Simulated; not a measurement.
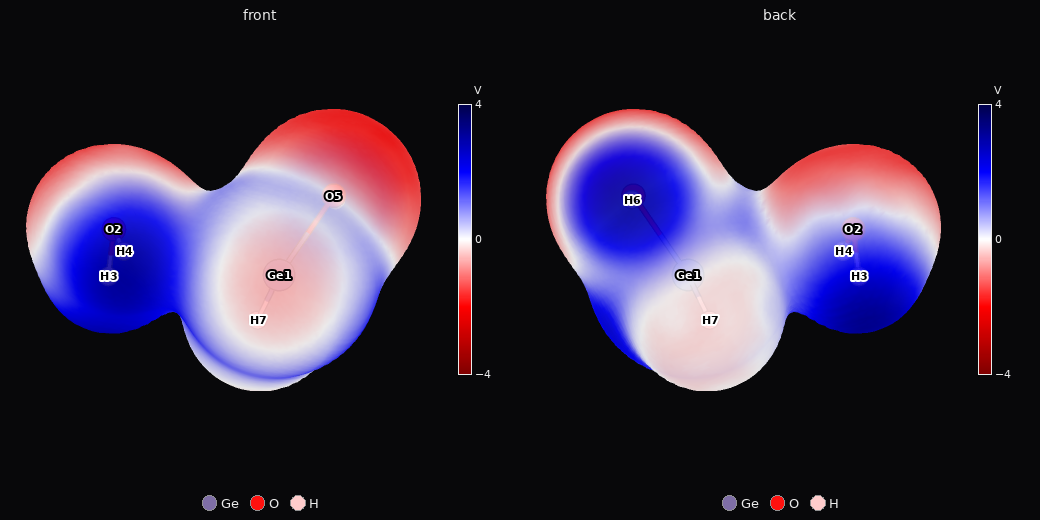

Figure. GeH2O···H2O. The molecular electrostatic potential painted on the density surface at 0.004 e/bohr³, seen from the front and from behind; the colour scale runs from red (negative) to blue (positive).

Not at a stationary point (largest force 0.9 eV/Å).

The calculation used RKS PBE-D4/def2-SVP.

```yaml
atoms:
  - { symbol: Ge, position_ang: [0.0167, 0.0331, -0.9503] }
  - { symbol: O, position_ang: [1.1567, 0.1516, 1.7729] }
  - { symbol: H, position_ang: [0.7504, -0.7258, 1.9109] }
  - { symbol: H, position_ang: [1.8554, -0.0490, 1.0991] }
  - { symbol: O, position_ang: [-1.1277, 1.4395, -1.0287] }
  - { symbol: H, position_ang: [-1.9830, 1.2474, -0.6003] }
  - { symbol: H, position_ang: [-0.9905, -0.9851, -0.1622] }
```

Question: Where is the surface potential most negative and most positive?

Answer: The most negative region (about −1.8 V) lies over O5, the most positive (about +3.1 V) over H3 and H4. O5 is a likely acceptor of a hydrogen bond.

Run time: the PBE-D4/def2-SVP relaxation behind this (7 atoms in its input) needed 20 s on one thread of Arm Neoverse V2, with a peak memory of 0.14 GiB. The host was shared, and the program was a development build.
